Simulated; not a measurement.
## Geometry relaxation, with input and output: Cd2Si22O48 (part 1 of 2)

The run: geometry relaxation of Cd2Si22O48 (defect cell, 72 atoms in the cell). Method and program: DFT, PBEsol, PAW, plane waves.

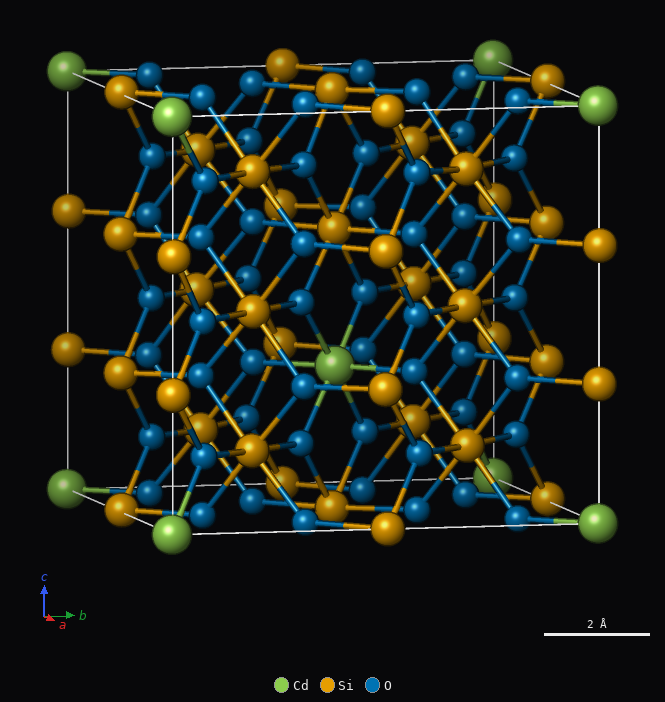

Figure 1. The structure as given in the input (ball-and-stick view of the cell of the calculation, seen slightly off an axis). Near neighbours in the crystal (not all of them lie inside the picture): Cd has 6 O at 1.73 to 1.84 Å; Si has 6 O at 1.71 to 1.88 Å; O has 1 Cd at 1.73 to 1.84 Å and 2 Si at 1.72 to 1.86 Å; O has 3 Si at 1.71 to 1.88 Å.

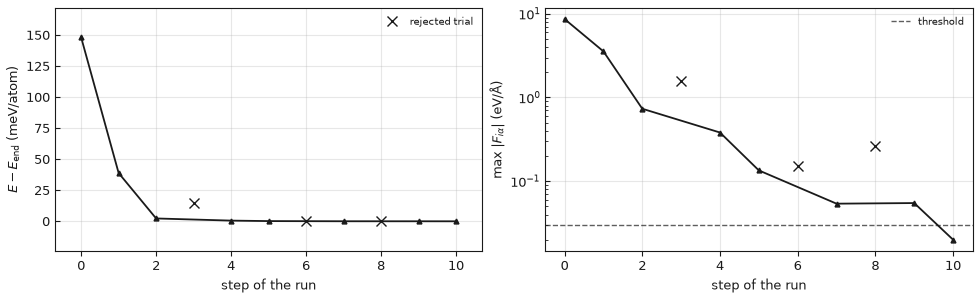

Figure 2. Progress of the relaxation, step by step (the first geometry is step 0 here and step 1 in the log).

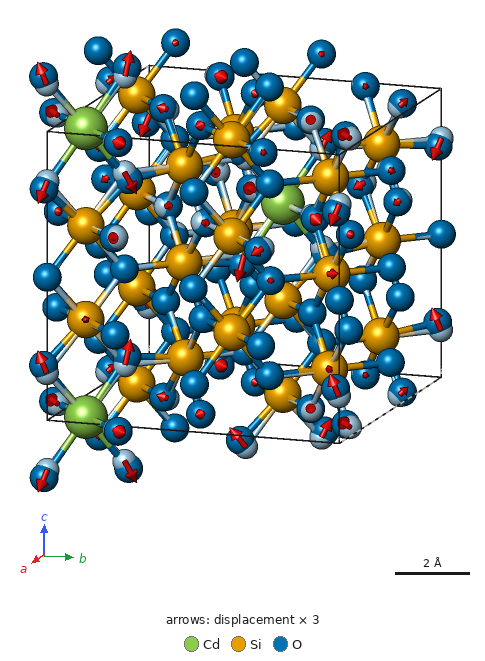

Figure 3. Start (faint) and end (solid) with the displacements as red arrows, magnified 3 times (ball-and-stick view of the cell of the calculation (origin shifted), with bonded neighbours outside it, seen slightly off an axis). The largest move is that of O54, 0.26 Å. Largest moves by element: O 0.26 Å, Si 0.11 Å, Cd 0.03 Å. The cell doesn't change. Among the contacts that change: Cd1–O54 1.732 → 2.003 Å, Cd1–O52 1.749 → 2.008 Å, Cd2–O65 1.755 → 2.002 Å, Cd2–O64 1.781 → 2.009 Å. Among the angles that change: Si4–O54–Si18 129.7° → 144.2°, Si3–O52–Si16 130.7° → 144.9°, O54–Si4–O69 81.1° → 94.9°. After 10 geometry steps the energy has fallen by 148 meV per atom. Largest force component: 8.6 eV/Å at the start, 0.02 eV/Å at the end. The line search rejected the trial steps at points 3, 6, 8 (counted from 0) and went back. (Atoms are counted from 1 in the order of the input.)

The input that produced these results follows, with the program's output.

## Input
```yaml
crystal:
  lattice:
    - [8.388693, 0.000000, 0.000000]
    - [0.000000, 8.388693, 0.000000]
    - [0.000000, 0.000000, 8.035643]
  atoms:
    - { symbol: Cd, position: [0.002453, 0.997201, 0.000209] }
    - { symbol: Cd, position: [0.500388, 0.503311, 0.336050] }
    - { symbol: Si, position: [0.001801, 0.000695, 0.333681] }
    - { symbol: Si, position: [0.001717, 0.002186, 0.665214] }
    - { symbol: Si, position: [0.999928, 0.504359, 0.000164] }
    - { symbol: Si, position: [0.001467, 0.498417, 0.333814] }
    - { symbol: Si, position: [0.000945, 0.500061, 0.664502] }
    - { symbol: Si, position: [0.501297, 0.002722, 0.004346] }
    - { symbol: Si, position: [0.497529, 0.001584, 0.331991] }
    - { symbol: Si, position: [0.499479, 0.000853, 0.664347] }
    - { symbol: Si, position: [0.499194, 0.497422, 0.996940] }
    - { symbol: Si, position: [0.503358, 0.501861, 0.664986] }
    - { symbol: Si, position: [0.251323, 0.250136, 0.162757] }
    - { symbol: Si, position: [0.250698, 0.240817, 0.497884] }
    - { symbol: Si, position: [0.253707, 0.242715, 0.832146] }
    - { symbol: Si, position: [0.251311, 0.748945, 0.169090] }
    - { symbol: Si, position: [0.250230, 0.750953, 0.499046] }
    - { symbol: Si, position: [0.249636, 0.746937, 0.835025] }
    - { symbol: Si, position: [0.750830, 0.247100, 0.166872] }
    - { symbol: Si, position: [0.746867, 0.251022, 0.499722] }
    - { symbol: Si, position: [0.750998, 0.248638, 0.834982] }
    - { symbol: Si, position: [0.751024, 0.752382, 0.165848] }
    - { symbol: Si, position: [0.746200, 0.748109, 0.500035] }
    - { symbol: Si, position: [0.751322, 0.749727, 0.828109] }
    - { symbol: O, position: [0.154199, 0.153799, 0.003033] }
    - { symbol: O, position: [0.156581, 0.150836, 0.333327] }
    - { symbol: O, position: [0.149613, 0.153034, 0.667842] }
    - { symbol: O, position: [0.154745, 0.653397, 0.996919] }
    - { symbol: O, position: [0.149869, 0.656753, 0.330896] }
    - { symbol: O, position: [0.151071, 0.655301, 0.672311] }
    - { symbol: O, position: [0.648297, 0.156208, 0.003719] }
    - { symbol: O, position: [0.649556, 0.151880, 0.337808] }
    - { symbol: O, position: [0.655588, 0.151003, 0.669967] }
    - { symbol: O, position: [0.656045, 0.657866, 0.004250] }
    - { symbol: O, position: [0.653267, 0.652294, 0.335258] }
    - { symbol: O, position: [0.653245, 0.652024, 0.663897] }
    - { symbol: O, position: [0.347783, 0.347492, 0.999232] }
    - { symbol: O, position: [0.346621, 0.349765, 0.332104] }
    - { symbol: O, position: [0.346467, 0.348548, 0.667834] }
    - { symbol: O, position: [0.348656, 0.847330, 0.001588] }
    - { symbol: O, position: [0.341991, 0.846446, 0.337294] }
    - { symbol: O, position: [0.349085, 0.845385, 0.667571] }
    - { symbol: O, position: [0.847832, 0.348136, 0.003745] }
    - { symbol: O, position: [0.847309, 0.345826, 0.328513] }
    - { symbol: O, position: [0.844436, 0.346263, 0.669419] }
    - { symbol: O, position: [0.844527, 0.848011, 0.998219] }
    - { symbol: O, position: [0.846869, 0.846513, 0.335517] }
    - { symbol: O, position: [0.847575, 0.850560, 0.666584] }
    - { symbol: O, position: [0.096929, 0.395700, 0.169988] }
    - { symbol: O, position: [0.093277, 0.400117, 0.503143] }
    - { symbol: O, position: [0.096207, 0.402318, 0.832899] }
    - { symbol: O, position: [0.095294, 0.906003, 0.170336] }
    - { symbol: O, position: [0.100086, 0.904405, 0.502387] }
    - { symbol: O, position: [0.098041, 0.901959, 0.836989] }
    - { symbol: O, position: [0.593337, 0.400264, 0.163133] }
    - { symbol: O, position: [0.599010, 0.400123, 0.501260] }
    - { symbol: O, position: [0.598264, 0.405845, 0.830039] }
    - { symbol: O, position: [0.600009, 0.904238, 0.172062] }
    - { symbol: O, position: [0.599128, 0.901176, 0.499007] }
    - { symbol: O, position: [0.595444, 0.901196, 0.832734] }
    - { symbol: O, position: [0.401294, 0.097648, 0.165812] }
    - { symbol: O, position: [0.399852, 0.096771, 0.497941] }
    - { symbol: O, position: [0.401834, 0.098676, 0.837324] }
    - { symbol: O, position: [0.402164, 0.598092, 0.166328] }
    - { symbol: O, position: [0.398034, 0.598548, 0.498464] }
    - { symbol: O, position: [0.407866, 0.599368, 0.831958] }
    - { symbol: O, position: [0.899389, 0.097129, 0.173433] }
    - { symbol: O, position: [0.903607, 0.093128, 0.496995] }
    - { symbol: O, position: [0.901667, 0.099355, 0.833243] }
    - { symbol: O, position: [0.903885, 0.601824, 0.167774] }
    - { symbol: O, position: [0.903889, 0.595230, 0.498435] }
    - { symbol: O, position: [0.900131, 0.597078, 0.839574] }
  symmetry: { detect: false }
kpoints:
  mp_grid: { grid: [1, 1, 1], shift: [0.25, 0.25, 0.25] }
hamiltonian:
  xc: pbesol
scf:
  occupations: { method: fermi_dirac, width: 0.01 }
relax:
  f_tol: 0.03
  max_steps: 80
  escape_saddle: false
  adjacent_minimum: "off"
output:
  forces: true
  eigenvalues: true
  populations: true
```

Run as:
```bash
dft run in.yaml --threads 8 --pin off --max-ram 13300MiB --runs-dir r --events-out ev --progress --plain
```

## Log
```
Pseudopotentials: kind: paw
Functional definition: PBEsol
  exchange = pbesol_x
  correlation = pbesol_c
Crystal: 72 atoms, lattice volume = 565.470 Å³
Basis set: ecut = 420 eV, 10999 PW (Γ), exchange–correlation on 120×120×108 points (8 copies of the dense FFT grid, shifted against one another)
Bands: 280, of which v1, the nominal top of the filled ones, is band 208 counted from 1 (207 counted from 0)
Symmetry: 1 space group operations
k-points: 1
Non-local potential: Cd, projectors of the file, l = 0: 3, l = 1: 2, l = 2: 2, l = 3: 1
Non-local potential: Si, projectors of the file, l = 0: 2, l = 1: 2, l = 2: 2
Non-local potential: O, projectors of the file, l = 0: 2, l = 1: 2, l = 2: 1
PAW form: soft (Blöchl's): semilocal exchange-correlation on the pseudo side does not see the compensation charge
PAW frozen core: Cd, regenerated for the run's functional, and the local potential with it (the file was generated under x = pbe(κ = 0.804, μ = 0.2195149727645171), c = pbe(β = 0.06672455060314922))
PAW frozen core: Si, regenerated for the run's functional, and the local potential with it (the file was generated under x = pbe(κ = 0.804, μ = 0.2195149727645171), c = pbe(β = 0.06672455060314922))
PAW frozen core: O, regenerated for the run's functional, and the local potential with it (the file was generated under x = pbe(κ = 0.804, μ = 0.2195149727645171), c = pbe(β = 0.06672455060314922))
PAW one-centre angular grid: Cd, 590 points (default); XC on 64 Gauss nodes
PAW one-centre angular grid: Si, 110 points (default); XC on 64 Gauss nodes
PAW one-centre angular grid: O, 110 points (default); XC on 64 Gauss nodes
Initial density: superposition of atomic densities (neutral atoms: chi_scale 0, normalization atom), corrected by the library's trained network
Initial wavefunctions: pseudopotential atomic-orbital guess
Functional: x = pbesol(κ = 0.804, μ = 0.12345679012345678), c = pbesol(β = 0.046)
SCF iter   1: F=—  HF=-57006.986210 eV  |F-HF|=—  |Δ(HF+E_count)|=         —  Δρ=2.68e-2  dr2=3.12e0  ethr=1.77e-3  ⟨swp⟩=7.0  Hψ=1242  notcnv=0  defer=47
preconditioner: auto → Resta (q_TF=auto, 2.592 Å⁻¹)  ε∞=3.9  [insulator: Δε(μ)=0.305 eV  Ē_g=18.315 eV  σ=0.010 eV  W_gap=1.00  n_scr=170 (ndim 8)  ℏωp=31.2 eV  f_vac=0.000  D(μ)=0.00/eV (n_scr^D=0)  ε∞_Penn≈3.9]
SCF iter   2: F=—  HF=-57006.365956 eV  |F-HF|=—  |Δ(HF+E_count)|=   6.20e-1  Δρ=2.17e-2  dr2=2.36e0  ethr=7.49e-4  ⟨swp⟩=4.0  Hψ=540  notcnv=0  defer=62
SCF iter   3: F=—  HF=-57006.207272 eV  |F-HF|=—  |Δ(HF+E_count)|=   1.59e-1  Δρ=1.28e-2  dr2=8.32e-1  ethr=5.68e-4  ⟨swp⟩=2.0  Hψ=229  notcnv=0  defer=62
SCF iter   4: F=—  HF=-57006.172323 eV  |F-HF|=—  |Δ(HF+E_count)|=   3.49e-2  Δρ=1.47e-2  dr2=1.31e0  ethr=2.00e-4  ⟨swp⟩=2.0  Hψ=219  notcnv=0  defer=62
SCF iter   5: F=—  HF=-57006.149476 eV  |F-HF|=—  |Δ(HF+E_count)|=   2.28e-2  Δρ=6.63e-3  dr2=1.81e-1  ethr=2.00e-4  ⟨swp⟩=1.0  Hψ=218  notcnv=0  defer=62
SCF iter   6: F=—  HF=-57006.160663 eV  |F-HF|=—  |Δ(HF+E_count)|=   1.12e-2  Δρ=1.13e-2  dr2=5.42e-1  ethr=4.34e-5  ⟨swp⟩=2.0  Hψ=229  notcnv=0  defer=62  recentre
SCF iter   7: F=—  HF=-57006.144487 eV  |F-HF|=—  |Δ(HF+E_count)|=   1.62e-2  Δρ=5.86e-3  dr2=1.89e-1  ethr=4.34e-5  ⟨swp⟩=2.0  Hψ=323  notcnv=0  defer=62
SCF iter   8: F=—  HF=-57006.138119 eV  |F-HF|=—  |Δ(HF+E_count)|=   6.37e-3  Δρ=1.22e-3  dr2=1.35e-2  ethr=4.34e-5  ⟨swp⟩=1.0  Hψ=218  notcnv=0  defer=62
SCF iter   9: F=—  HF=-57006.137572 eV  |F-HF|=—  |Δ(HF+E_count)|=   5.46e-4  Δρ=1.33e-3  dr2=1.11e-2  ethr=3.25e-6  ⟨swp⟩=1.0  Hψ=218  notcnv=0  defer=62
SCF iter  10: F=—  HF=-57006.137483 eV  |F-HF|=—  |Δ(HF+E_count)|=   8.90e-5  Δρ=9.84e-4  dr2=5.20e-3  ethr=2.66e-6  ⟨swp⟩=1.0  Hψ=218  notcnv=0  defer=62
SCF iter  11: F=—  HF=-57006.137296 eV  |F-HF|=—  |Δ(HF+E_count)|=   1.87e-4  Δρ=4.08e-4  dr2=1.28e-3  ethr=1.25e-6  ⟨swp⟩=1.0  Hψ=218  notcnv=0  defer=62
SCF iter  12: F=—  HF=-57006.137273 eV  |F-HF|=—  |Δ(HF+E_count)|=   2.27e-5  Δρ=2.35e-4  dr2=5.86e-4  ethr=3.08e-7  ⟨swp⟩=1.0  Hψ=218  notcnv=0  defer=62
SCF iter  13: F=—  HF=-57006.137264 eV  |F-HF|=—  |Δ(HF+E_count)|=   8.97e-6  Δρ=8.91e-5  dr2=7.64e-5  ethr=1.41e-7  ⟨swp⟩=1.0  Hψ=218  notcnv=0  defer=62
SCF iter  14: F=—  HF=-57006.137260 eV  |F-HF|=—  |Δ(HF+E_count)|=   4.22e-6  Δρ=7.17e-5  dr2=2.60e-5  ethr=1.84e-8  ⟨swp⟩=1.0  Hψ=218  notcnv=0  defer=62
SCF iter  15: F=-57006.137242 eV  HF=-57006.137260 eV  |F-HF|=1.78e-5  |Δ(HF+E_count)|=   3.55e-7  Δρ=5.41e-5  dr2=1.86e-5  ethr=5.41e-9  ⟨swp⟩=19.0  Hψ=1564  notcnv=0
SCF 1 converged in 15 iterations: F = -57006.137242 eV  dr2 = 1.86e-5
  greatest PAW one-centre occupation: 1.000 electrons in one spin orbital (limit 2), on the Cd atom at site 1 (counted from 0), in its partial waves of l = 0
relax step   1: F+E_penalty+E_count = -57006.13724195 eV  Δ(F+E_penalty+E_count) = +0.000e0 eV  max|allowed force component| = 8.648e0 eV/Å  Δτ_max = 0.0000 Å  (15 SCF iters, dr2 threshold 2.25e-5 eV, accepted)
Initial density: handed on by an earlier stage of this run
Initial wavefunctions: those handed on with the density
iter 1 solved again at ethr=2.30e-4 eV; its pass at ethr=3.10e-3 eV (dr2=9.57e-1 eV) is discarded
SCF iter   1: F=—  HF=-57014.272243 eV  |F-HF|=—  |Δ(HF+E_count)|=         —  Δρ=1.70e-2  dr2=9.82e-1  ethr=2.30e-4  ⟨swp⟩=2.0  Hψ=973  notcnv=0  defer=64
preconditioner: auto → Kerker (q_TF=auto, 2.592 Å⁻¹)  [metal: Δε(μ)=0.021 eV  Ē_g=18.447 eV  σ=0.010 eV  W_gap=0.48  n_scr=170 (ndim 8)  ℏωp=31.2 eV  f_vac=0.000  D(μ)=76.95/eV (n_scr^D=1172)]
SCF iter   2: F=—  HF=-57014.084785 eV  |F-HF|=—  |Δ(HF+E_count)|=   1.87e-1  Δρ=9.88e-3  dr2=3.64e-1  ethr=2.30e-4  ⟨swp⟩=2.0  Hψ=223  notcnv=0  defer=64
relax step   2: F+E_penalty+E_count = -57014.00028727 eV  Δ(F+E_penalty+E_count) = -7.863e0 eV  max|allowed force component| = 3.554e0 eV/Å  Δτ_max = 0.1315 Å  (11 SCF iters, dr2 threshold 1.00e-4 eV, accepted)
preconditioner: auto → Resta (q_TF=auto, 2.592 Å⁻¹)  ε∞=3.9  [insulator: Δε(μ)=0.153 eV  Ē_g=18.455 eV  σ=0.010 eV  W_gap=1.00  n_scr=170 (ndim 8)  ℏωp=31.2 eV  f_vac=0.000  D(μ)=0.19/eV (n_scr^D=0)  ε∞_Penn≈3.9]
relax step   3: F+E_penalty+E_count = -57016.63275952 eV  Δ(F+E_penalty+E_count) = -2.632e0 eV  max|allowed force component| = 7.339e-1 eV/Å  Δτ_max = 0.1285 Å  (11 SCF iters, dr2 threshold 1.00e-4 eV, accepted)
preconditioner: auto → Resta (q_TF=auto, 2.592 Å⁻¹)  ε∞=3.9  [insulator: Δε(μ)=0.394 eV  Ē_g=18.352 eV  σ=0.010 eV  W_gap=1.00  n_scr=170 (ndim 8)  ℏωp=31.2 eV  f_vac=0.000  D(μ)=0.00/eV (n_scr^D=0)  ε∞_Penn≈3.9]
relax step   4: F+E_penalty+E_count = -57015.75886249 eV  Δ(F+E_penalty+E_count) = +8.739e-1 eV  max|allowed force component| = 1.555e0 eV/Å  Δτ_max = 0.2000 Å  (6 SCF iters, dr2 threshold 3.37e-5 eV, rejected (line search))
preconditioner: auto → Resta (q_TF=auto, 2.592 Å⁻¹)  ε∞=3.9  [insulator: Δε(μ)=0.086 eV  Ē_g=18.402 eV  σ=0.010 eV  W_gap=0.97  n_scr=170 (ndim 8)  ℏωp=31.2 eV  f_vac=0.000  D(μ)=6.42/eV (n_scr^D=26)  ε∞_Penn≈3.9]
relax step   5: F+E_penalty+E_count = -57016.75793319 eV  Δ(F+E_penalty+E_count) = -1.252e-1 eV  max|allowed force component| = 3.817e-1 eV/Å  Δτ_max = 0.0359 Å  (13 SCF iters, accepted)
preconditioner: auto → Resta (q_TF=auto, 2.592 Å⁻¹)  ε∞=3.9  [insulator: Δε(μ)=0.083 eV  Ē_g=18.401 eV  σ=0.010 eV  W_gap=0.97  n_scr=170 (ndim 8)  ℏωp=31.2 eV  f_vac=0.000  D(μ)=6.00/eV (n_scr^D=26)  ε∞_Penn≈3.9]
relax step   6: F+E_penalty+E_count = -57016.78543739 eV  Δ(F+E_penalty+E_count) = -2.750e-2 eV  max|allowed force component| = 1.347e-1 eV/Å  Δτ_max = 0.0455 Å  (8 SCF iters, dr2 threshold 9.11e-6 eV, accepted)
preconditioner: auto → Resta (q_TF=auto, 2.592 Å⁻¹)  ε∞=3.9  [insulator: Δε(μ)=0.035 eV  Ē_g=18.404 eV  σ=0.010 eV  W_gap=0.70  n_scr=170 (ndim 8)  ℏωp=31.2 eV  f_vac=0.000  D(μ)=51.11/eV (n_scr^D=618)  ε∞_Penn≈3.9]
relax step   7: F+E_penalty+E_count = -57016.78471981 eV  Δ(F+E_penalty+E_count) = +7.176e-4 eV  max|allowed force component| = 1.500e-1 eV/Å  Δτ_max = 0.0587 Å  (8 SCF iters, dr2 threshold 2.26e-6 eV, rejected (line search))
preconditioner: auto → Resta (q_TF=auto, 2.592 Å⁻¹)  ε∞=3.9  [insulator: Δε(μ)=0.051 eV  Ē_g=18.399 eV  σ=0.010 eV  W_gap=0.86  n_scr=170 (ndim 8)  ℏωp=31.2 eV  f_vac=0.000  D(μ)=26.78/eV (n_scr^D=250)  ε∞_Penn≈3.9]
relax step   8: F+E_penalty+E_count = -57016.79554819 eV  Δ(F+E_penalty+E_count) = -1.011e-2 eV  max|allowed force component| = 5.394e-2 eV/Å  Δτ_max = 0.0294 Å  (9 SCF iters, accepted)
preconditioner: auto → Resta (q_TF=auto, 2.592 Å⁻¹)  ε∞=3.9  [insulator: Δε(μ)=0.066 eV  Ē_g=18.402 eV  σ=0.010 eV  W_gap=0.93  n_scr=170 (ndim 8)  ℏωp=31.2 eV  f_vac=0.000  D(μ)=13.66/eV (n_scr^D=80)  ε∞_Penn≈3.9]
relax step   9: F+E_penalty+E_count = -57016.76785051 eV  Δ(F+E_penalty+E_count) = +2.770e-2 eV  max|allowed force component| = 2.610e-1 eV/Å  Δτ_max = 0.0509 Å  (9 SCF iters, rejected (line search))
preconditioner: auto → Resta (q_TF=auto, 2.592 Å⁻¹)  ε∞=3.9  [insulator: Δε(μ)=0.033 eV  Ē_g=18.402 eV  σ=0.010 eV  W_gap=0.68  n_scr=170 (ndim 8)  ℏωp=31.2 eV  f_vac=0.000  D(μ)=54.22/eV (n_scr^D=714)  ε∞_Penn≈3.9]
SCF iter   3: F=—  HF=-57016.797432 eV  |F-HF|=—  |Δ(HF+E_count)|=   3.91e-3  Δρ=1.27e-3  dr2=7.26e-3  ethr=4.36e-6  ⟨swp⟩=2.0  Hψ=428  notcnv=0  defer=63
SCF iter   4: F=—  HF=-57016.796923 eV  |F-HF|=—  |Δ(HF+E_count)|=   5.10e-4  Δρ=3.86e-4  dr2=7.27e-4  ethr=1.74e-6  ⟨swp⟩=1.0  Hψ=217  notcnv=0  defer=63
SCF iter   5: F=—  HF=-57016.796826 eV  |F-HF|=—  |Δ(HF+E_count)|=   9.65e-5  Δρ=2.95e-4  dr2=3.71e-4  ethr=1.75e-7  ⟨swp⟩=2.0  Hψ=219  notcnv=0  defer=63
SCF iter   6: F=—  HF=-57016.796869 eV  |F-HF|=—  |Δ(HF+E_count)|=   4.29e-5  Δρ=6.06e-5  dr2=3.55e-5  ethr=8.91e-8  ⟨swp⟩=1.0  Hψ=217  notcnv=0  defer=63
SCF iter   7: F=—  HF=-57016.796879 eV  |F-HF|=—  |Δ(HF+E_count)|=   9.37e-6  Δρ=2.83e-5  dr2=7.17e-6  ethr=8.53e-9  ⟨swp⟩=2.0  Hψ=265  notcnv=0  defer=63
SCF iter   8: F=—  HF=-57016.796878 eV  |F-HF|=—  |Δ(HF+E_count)|=   7.56e-7  Δρ=1.35e-5  dr2=1.32e-6  ethr=1.72e-9  ⟨swp⟩=2.0  Hψ=224  notcnv=0  defer=63
SCF iter   9: F=—  HF=-57016.796878 eV  |F-HF|=—  |Δ(HF+E_count)|=   9.13e-8  Δρ=6.30e-6  dr2=2.69e-7  ethr=3.17e-10  ⟨swp⟩=1.0  Hψ=217  notcnv=0  defer=63
SCF iter  10: F=-57016.796878 eV  HF=-57016.796878 eV  |F-HF|=3.18e-8  |Δ(HF+E_count)|=   2.07e-8  Δρ=2.50e-6  dr2=3.60e-8  ethr=2.40e-11  ⟨swp⟩=16.0  Hψ=1497  notcnv=0
SCF 10 converged in 10 iterations: F = -57016.796878 eV  dr2 = 3.60e-8
  greatest PAW one-centre occupation: 1.000 electrons in one spin orbital (limit 2), on the Cd atom at site 0 (counted from 0), in its partial waves of l = 0
relax step  10: F+E_penalty+E_count = -57016.79687783 eV  Δ(F+E_penalty+E_count) = -1.330e-3 eV  max|allowed force component| = 5.485e-2 eV/Å  Δτ_max = 0.0147 Å  (10 SCF iters, accepted)
```

Time and hardware: the PBEsol relaxation behind this (72 atoms in its input) took 64 s (wall time) on 8 threads of Arm Neoverse V2. The host was shared, and the program was a development build.
